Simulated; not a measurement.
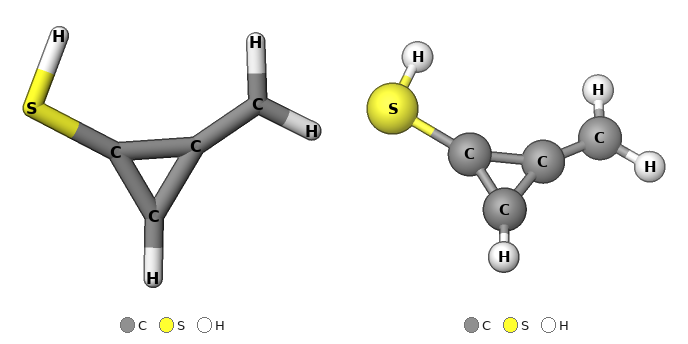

Both panels show the same species.

> Count the atoms of each element.

C₄H₄S, 9 atoms: 4 carbon, 4 hydrogen and 1 sulfur.

> How many sets of symmetry-equivalent atoms are there?

9: 1 C, 1 C, 1 C, 1 C, 1 S, 1 H, 1 H, 1 H, 1 H.

> Name functional groups in it.

Among them: alkene, thiol.

> Does it have rings?

Independent rings (smallest set): 1 of 3 members.

> Give the symmetry (Schoenflies symbol).

Cs.

The parts below concern this one geometry. Atoms keep their numbers from picture to picture. The computed structure is the end point of a PBE0-D4/def2-TZVP optimisation.

**Shape**

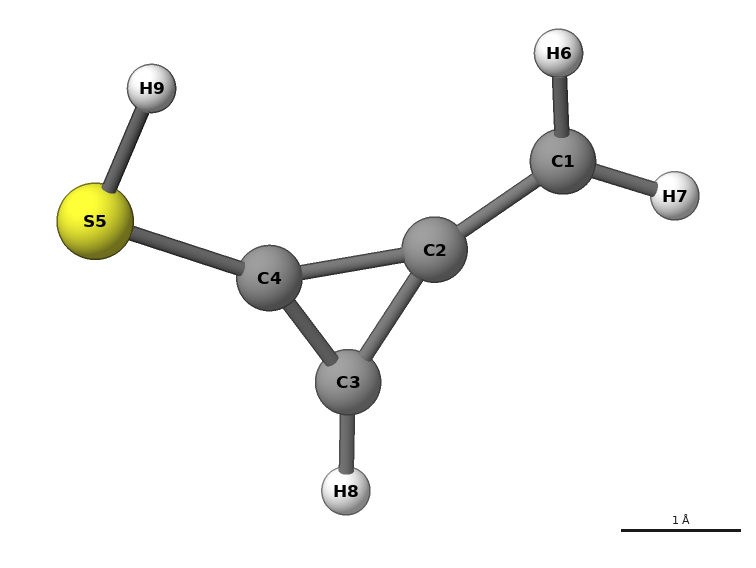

Numbered structure.

List the bonds and their lengths.

```csv
bond,length (Å),order
C1–C2,1.326,double
C1–H6,1.082,single
C1–H7,1.082,single
C2–C3,1.425,single
C2–C4,1.435,single
C3–C4,1.322,double
C3–H8,1.077,single
C4–S5,1.700,single
S5–H9,1.343,single
```

**Dipole moment**

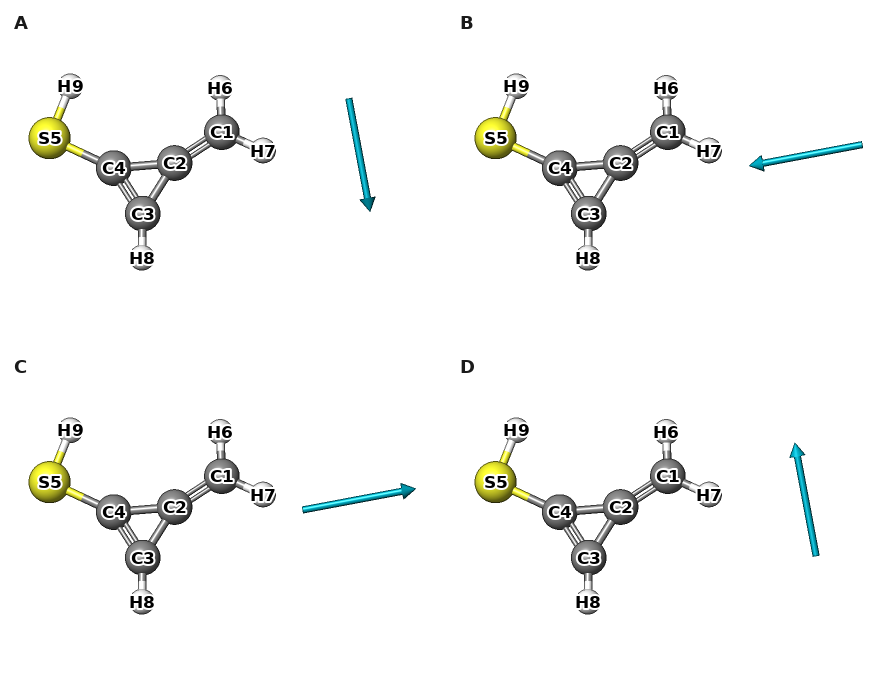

The same molecule four times, each with an arrow. Level of theory: RKS PBE0-D4/def2-TZVP.

> Which arrow points along the dipole moment, from the negative to the positive end?

B. The dipole moment is 1.45 D; it points from the side of H7 to the side of S5 (the outermost atoms at the two ends).

**Vibrations**

Harmonic vibrations computed with RKS PBE0-D4/def2-TZVP at a stationary point of the same level.

> How many vibrational modes are there, and where do they lie?

21 modes: 173, 225, 331, 430, 526, 578, 699, 751, 754, 863, 960, 1055, 1062, 1123, 1447, 1634, 1880, 2707, 3173, 3261, 3293 cm⁻¹.

**Charges**

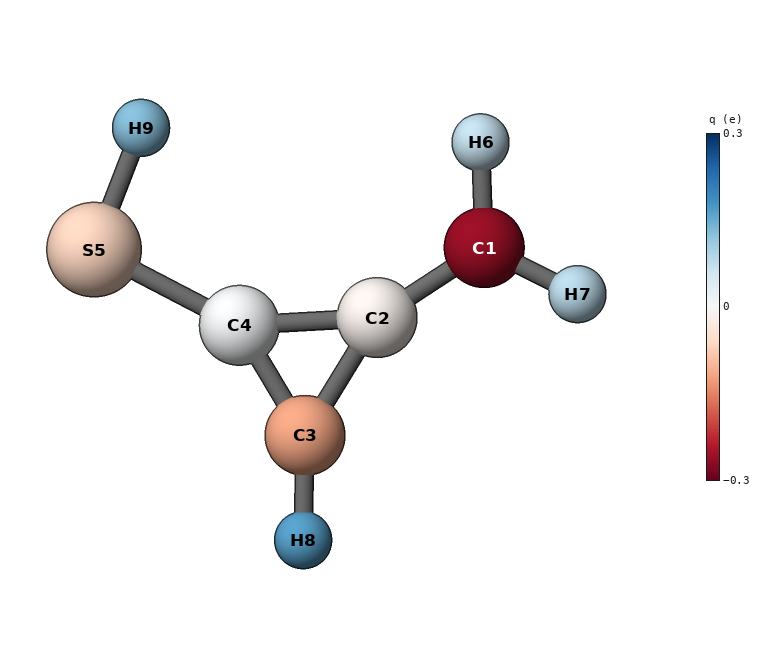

Atoms are coloured by their Mulliken charges. Properties computed with RKS PBE-D4/def2-TZVPP.

List the Mulliken charges.

```
atom  value (e)
  C1      −0.26
  C2      −0.01
  C3      −0.12
  C4       0.01
  S5      −0.06
  H6       0.07
  H7       0.08
  H8       0.16
  H9       0.13
```

Mulliken values depend strongly on the basis set and can even reverse the polarity of a bond.

Wall-clock times with 9 atoms in the input: PBE-D4/def2-TZVPP single point, 3.6 s; PBE0-D4/def2-TZVP relaxation, 31 s; PBE0-D4/def2-TZVP vibrational analysis, 2.9 min. They ran on 2 threads of Arm Neoverse V1. Launch command: `dft run in.yaml --threads 2 --pin off --events-out ev --progress --plain --max-ram 4352MiB`. This isn't a like-for-like benchmark. The hosts were shared, and the program was a development build.
